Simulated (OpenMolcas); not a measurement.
## C2: vibrational levels from the curve calculation

- system: C2, SMILES [C]#[C]
- method: MC-PDFT (tPBE)/ANO-XS-VDZP, DKH2 (OpenMolcas 26.06)

The geometry comes from this level: PBE0-D4/def2-TZVP.

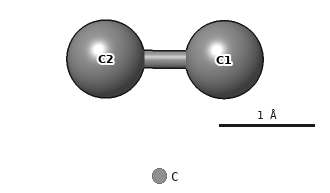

The input geometry (ball-and-stick view, seen at a tilt; atoms are numbered from 1 in the order of the input).

**The input**
```
&vibrot
  rovibrational
  atoms=0 C 0 C
  potential
  1.88406 -75.64633482
  1.97854 -75.71955432
  2.07303 -75.76907131
  2.16563 -75.79990923
  2.26011 -75.81759416
  2.35460 -75.82475728
  2.44909 -75.82411255
  2.54357 -75.81778957
  2.63806 -75.80748892
  2.75522 -75.79115441
  2.89695 -75.76859919
  3.06136 -75.74154015
  3.29757 -75.71657291
  3.76811 -75.68215096
  4.47487 -75.63268028
  5.41596 -75.60471583
  7.06380 -75.59656052
  Plot=1.88 7.06 0.1
  grid=199
  range=1.884 7.064
  vibrations=3
  rotations=0 3
  orbital=0
```

Command:
```bash
export MOLCAS_MEM=1860
pymolcas step15.input > step15.log
```

**The program's output**
```
--- Start Module: vibrot ---

                                              &VIBROT

                       available to each process: 1.9 GB of memory, 1 thread

 Vibration-Rotation spectrum for the CC   molecule.

 Rotational quantum number range   0  3
 Electronic angular momentum       0
 Vibrational quantum number range  0  2
 Mass of atom  12 C    21874.661835 au
 Mass of atom  12 C    21874.661835 au
 Reduced mass          10937.330918 au

 Statistics for numerical integration
 Number of steps           199
 Step length               0.006675
 Radial integration range  1.884000  7.064000 au
 logarithmic range         0.633397  1.955011

 Spectroscopic constants will be computed
 Matrix elements of operators will not be computed

 Potential read from input
       R(au)     E(au)
     1.884060  -75.646335
     1.978540  -75.719554
     2.073030  -75.769071
     2.165630  -75.799909
     2.260110  -75.817594
     2.354600  -75.824757
     2.449090  -75.824113
     2.543570  -75.817790
     2.638060  -75.807489
     2.755220  -75.791154
     2.896950  -75.768599
     3.061360  -75.741540
     3.297570  -75.716573
     3.768110  -75.682151
     4.474870  -75.632680
     5.415960  -75.604716
     7.063800  -75.596561
 A plot file of the potential will be generated
 Generating plot file:VIBPLT0

 Scaling parameter for potential:    1.000000

 extremum points
                        R(au)         Value
 Min point         2.391619    -75.825308
 Extrapolated value at infinity   -75.592198

 Eigenstates

  Vib. q.n.   Rot. q.n.    Energy
      0           0      0.004181
      1           0      0.012451
      2           0      0.020597
      0           1      0.004197
      1           1      0.012466
      2           1      0.020612
      0           2      0.004229
      1           2      0.012498
      2           2      0.020643
      0           3      0.004276
      1           3      0.012545
      2           3      0.020690

     Rotational constants for vibrational quantum number  0
     B= 1.745779E+00 cm-1     D= 6.385253E-06 cm-1
     Observed and computed term values (cm-1)
       1        3.491533E+00        3.491533E+00        4.457736E-10
       2        1.047444E+01        1.047444E+01       -2.476401E-10
       3        2.094843E+01        2.094843E+01        4.956391E-11

     Rotational constants for vibrational quantum number  1
     B= 1.728863E+00 cm-1     D= 6.427681E-06 cm-1
     Observed and computed term values (cm-1)
       1        3.457700E+00        3.457700E+00        2.613163E-10
       2        1.037295E+01        1.037295E+01       -1.451692E-10
       3        2.074543E+01        2.074543E+01        2.905054E-11

     Rotational constants for vibrational quantum number  2
     B= 1.711723E+00 cm-1     D= 6.437923E-06 cm-1
     Observed and computed term values (cm-1)
       1        3.423420E+00        3.423420E+00        8.075132E-10
       2        1.027011E+01        1.027011E+01       -4.486136E-10
       3        2.053975E+01        2.053975E+01        8.974510E-11

     Rotational constants B(nv) and D(nv) in cm-1
       1        1.745779E+00        6.385253E-06
       2        1.728863E+00        6.427681E-06
       3        1.711723E+00        6.437923E-06

     Spectroscopic constants De= 6.377449E-06 cm-1  Betae= 2.633505E-08 cm-1
     Observed and computed D values
       0        6.385253E-06        6.390617E-06       -5.364305E-09
       1        6.427681E-06        6.416952E-06        1.072861E-08
       2        6.437923E-06        6.443287E-06       -5.364305E-09

     Spectroscopic constants Be,Alphae and Gammae
     Be= 1.754153E+00 cm-1    Alphae= 1.669254E-02 cm-1    Gammae=-1.118705E-04
     Observed and computed B values
       0        1.745779E+00        1.745779E+00       -1.110223E-15
       1        1.728863E+00        1.728863E+00       -3.552714E-15
       2        1.711723E+00        1.711723E+00       -7.549517E-15

     Vibrational constants we  = 1.841960E+03 cm-1
                           wexe=-1.346814E+01 cm-1
                           weye=-1.881566E-02 cm-1
     Observed and computed band origins
       0        9.176106E+02        9.176106E+02       -2.808065E-11
       1        2.732573E+03        2.732573E+03       -1.718945E-10
       2        4.520430E+03        4.520430E+03       -3.183231E-10

     Spectroscopic constants for C C

     Range of J-values used in fit  0  3
     Range of v-values used in fit  0  2

     Re(a)                 1.2656
     De(ev)                6.3432
     D0(ev)                6.2295
     we(cm-1)        1.841960E+03
     wexe(cm-1)     -1.346814E+01
     weye(cm-1)     -1.881566E-02
     Be(cm-1)        1.754153E+00
     Alphae(cm-1)    1.669254E-02
     Gammae(cm-1)   -1.118705E-04
     Dele(cm-1)      6.377449E-06
     Betae(cm-1)     2.633505E-08

     Max deviation in term values is  1.55E-06 cm(-1)

     Term values(observed and computed) in cm(-1)

 J-value         0                     1                     2                     3

 v-value
     0    917.61    917.61      921.10    921.10      928.09    928.09      938.56    938.56
     1   2732.57   2732.57     2736.03   2736.03     2742.95   2742.95     2753.32   2753.32
     2   4520.43   4520.43     4523.85   4523.85     4530.70   4530.70     4540.97   4540.97

     observed G-values in cm(-1)

     v      G(v)     deltaG(v+1/2)
     0     917.61
                       1814.96
     1    2732.57
                       1787.86
     2    4520.43
--- Stop Module: vibrot /rc=_RC_ALL_IS_WELL_ ---

.##################.
.# Happy landing! #.
.##################.

    Timing: Wall=0.03 User=0.01 System=0.01
```

**Results in brief**

| quantity | value |
| --- | --- |
| outcome | converged |
| total energy | −75.825308 hartree |
| hardware | 1 thread of Arm Neoverse V1, 24 GiB of memory available, shared host |
| peak memory | 0.094 GiB |

The OpenMolcas run behind this (2 atoms in its input) needed 0.22 s (wall time) on one thread of Arm Neoverse V1. The machine was shared, so the time is rough.
